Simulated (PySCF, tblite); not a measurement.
**C6H7F3P2: geometry, infrared bands and NMR shifts**

What infrared bands and NMR shifts should C6H7F3P2 (`C#CCP(CP)C(F)=C(F)F`) show?

The runs use tblite 0.8.0 and PySCF 2.14.0, with density-fitted response routines of our own; the level of theory stands in each step. All values are computed, except where a source is named. Atoms count from 0, in the outputs and in this text.

## 1. The starting structure

18 atoms, charge 0, multiplicity 1; geometry from: force field or distance geometry start.

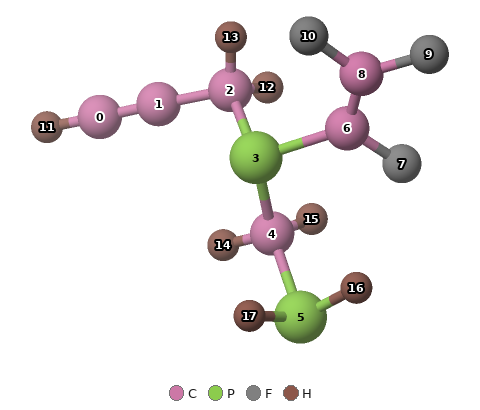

The starting geometry (carbon pink, phosphorus green, fluorine grey, hydrogen brown), atoms numbered; sticks join atoms by distance.

## 2. Relaxing the molecule with GFN2-xTB

The job: settings as JSON, then the geometry in Å.

```
{"job": {"kind": "relax", "xc": "GFN2-xTB", "basis": "xTB"}, "charge": 0, "multiplicity": 1}
C     -3.071100    -1.944100     0.153100
C     -2.362400    -1.034400    -0.183800
C     -1.475400     0.062900    -0.583000
P     -0.060800     0.181500     0.572100
C      0.913700    -1.302100     0.027200
P      2.493400    -1.596100     0.951100
C      0.874700     1.543000    -0.231500
F      1.966000     1.239500    -0.968300
C      0.524600     2.819800    -0.107100
F      1.242200     3.773600    -0.728000
F     -0.566700     3.184100     0.610900
H     -3.724600    -2.743000     0.451600
H     -1.143400    -0.083100    -1.604200
H     -2.045200     1.003900    -0.566200
H      0.299600    -2.188800     0.161600
H      1.141400    -1.227600    -1.036200
H      3.022000    -0.284600     0.821000
H      1.963200    -1.398300     2.248100
```

Launch:

```console
> OMP_NUM_THREADS=1 python probes_run.py task.json out
```

The driver reads the jobs from task.json and runs them one after another.

**Question.** This job is followed by: GFN2-xTB harmonic vibrations, gas phase; GIAO PBE0/pcSseg-1 NMR shielding, non-relativistic, gas phase. Predict these results of the whole session: strongest single infrared mode (GFN2-xTB); zero-point energy (GFN2-xTB); ¹³C shifts against TMS (PBE0/pcSseg-1); ¹H shifts against TMS (PBE0/pcSseg-1, means over atoms taken as alike); ³¹P shifts against H3PO4 (PBE0/pcSseg-1); ¹⁹F shifts against CFCl3 (PBE0/pcSseg-1); surface potential, least and greatest.

**Answer**, as computed:

```
                                                              quantity                                    value
                             strongest single infrared mode (GFN2-xTB)                    1732 cm⁻¹, 211 km/mol
                                          zero-point energy (GFN2-xTB)                            68.3 kcal/mol
                                ¹³C shifts against TMS (PBE0/pcSseg-1)  169.5, 137.6, 84.0, 77.4, 24.3, 8.9 ppm
¹H shifts against TMS (PBE0/pcSseg-1, means over atoms taken as alike)               2.85, 2.68, 1.84, 1.51 ppm
                              ³¹P shifts against H3PO4 (PBE0/pcSseg-1)                        -41.7, -168.7 ppm
                              ¹⁹F shifts against CFCl3 (PBE0/pcSseg-1)                -86.9, -118.4, -211.0 ppm
                                 surface potential, least and greatest                       -0.81 V and 1.38 V
```

**Reading.** Relaxing lowered the energy by 0.230 eV in 68 steps; the close pair that moved most is C2–P3, from 1.830 to 1.877 Å. The lowest mode is slightly imaginary (8i cm⁻¹), a soft motion within the noise of the Hessian, so the minimum is not strictly shown. The strongest single mode, at 1732 cm⁻¹, moves mainly C8 and C6. Unscaled tight-binding wavenumbers are off by several per cent, some by more. Its intensities can rank the bands wrongly. At PBE0/pcSseg-1: The widest tensor belongs to C1: span 288 ppm, with a paramagnetic part of -157 ppm. At PBE0/pcSseg-1, counted by nearest atom on the grid, the HOMO lies on P3 31 %; C6, C8 about 13 % each, the LUMO on C8 21 %; P3 20 %.

Wall times with 18 atoms in the input: PBE0/pcSseg-1 NMR shielding in PySCF, 71 s, on one thread of Arm Neoverse V2. The hosts were shared with other jobs, which can slow a run.
